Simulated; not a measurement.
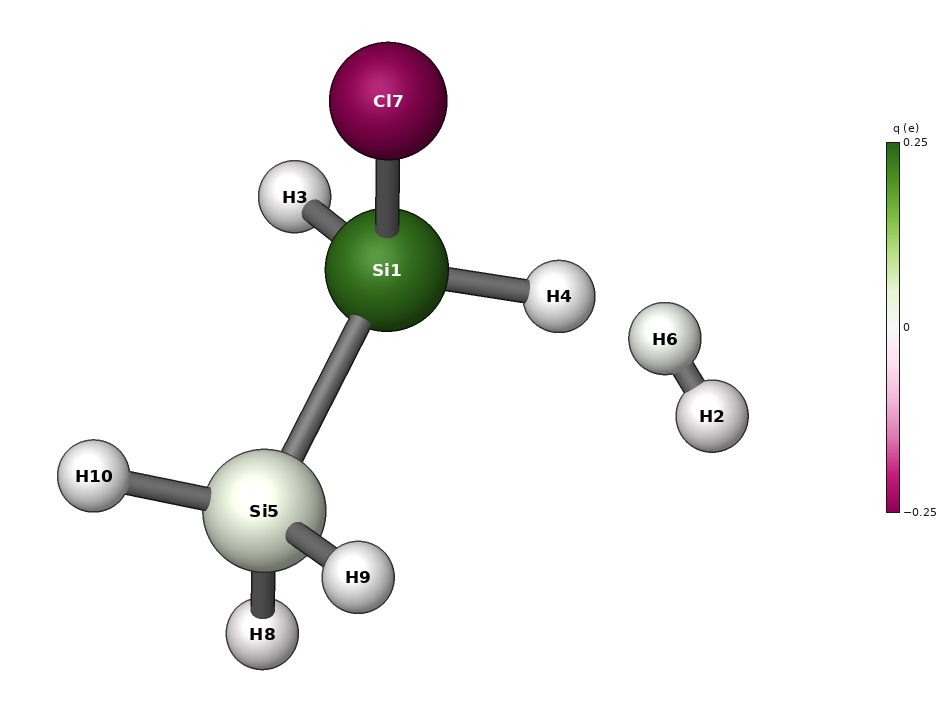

Atoms are coloured by their Mulliken charges. The geometry was computed by an optimisation with PBE0-D4/def2-TZVP. No frequency run is at hand to confirm it as a minimum. Properties computed with RKS PBE0-D4/def2-TZVP.

Which atom carries the highest charge (most positive or least negative)?

Answer. Si1 (0.23 e).

And the lowest?

Answer. Cl7 (−0.25 e).

List the Mulliken charges.

| atom | value (e) |
| --- | --- |
| Si1 | 0.23 |
| H2 | −0.01 |
| H3 | 0.00 |
| H4 | 0.00 |
| Si5 | 0.03 |
| H6 | 0.01 |
| Cl7 | −0.25 |
| H8 | −0.01 |
| H9 | 0.00 |
| H10 | 0.00 |

Mulliken values depend strongly on the basis set and can even reverse the polarity of a bond.

Timing: the PBE0-D4/def2-TZVP run behind this (10 atoms in its input) took 2.4 min (wall time) on 4 threads of Intel Xeon at 2.5 GHz. The host was shared, so the time is rough. The program was a development build.
